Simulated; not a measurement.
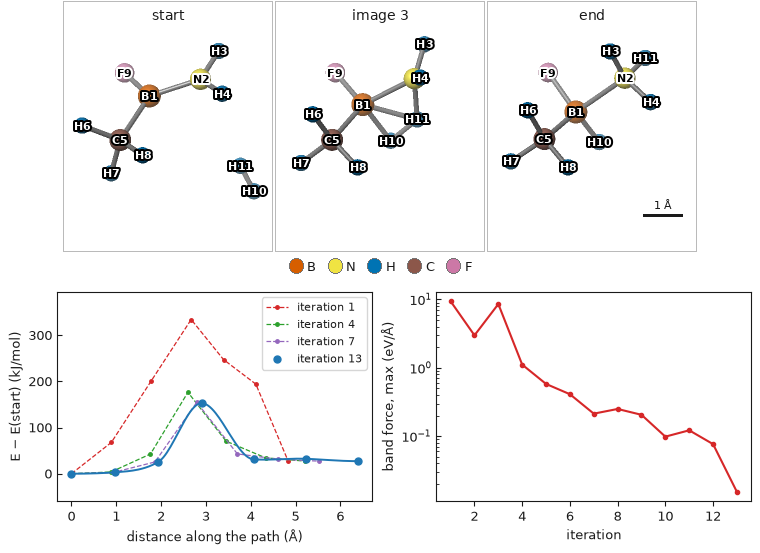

A nudged-elastic-band calculation for CH7BFN, made up of CH₅BFN and H₂. Images are numbered from 0 (start) to 6 (end). The plot follows the band through its iterations. A ball-and-stick model, seen at a tilt.

Computed with an electronic-structure code, RKS PBE-D4/def2-SVP. Set-up: 5 movable images; climbing image; force threshold 0.05 eV/Å; iteration limit 60; starting path through a guess of the saddle point.

> Did the band converge, and can the barrier be trusted?

The run is converged, with reservations. The band converged in 13 iterations. The largest component of the band force went from 9.4 to 0.015 eV/Å. The climbing image converged on the top of the path. Its vibrational analysis gives one imaginary mode (1219i cm⁻¹), as a transition state must have. The first iteration put the highest image at 334.0 kJ/mol. Forward barrier 152.7 kJ/mol, backward barrier 125.5 kJ/mol, with image 3 at the top; the reaction energy is +27.2 kJ/mol.

Limits of the set-up: the start holds two separate molecules, 2.6 Å apart at their closest, whose relative position is a soft coordinate.

Wall times: PBE-D4/def2-SVP vibrational analysis, 62 s; PBE-D4/def2-SVP path search (11 atoms), 1.7 min. They ran on 2 threads of Arm Neoverse V1. The times give a sense of scale, and aren't a controlled comparison. The hosts were shared with other jobs. The program was a development build.
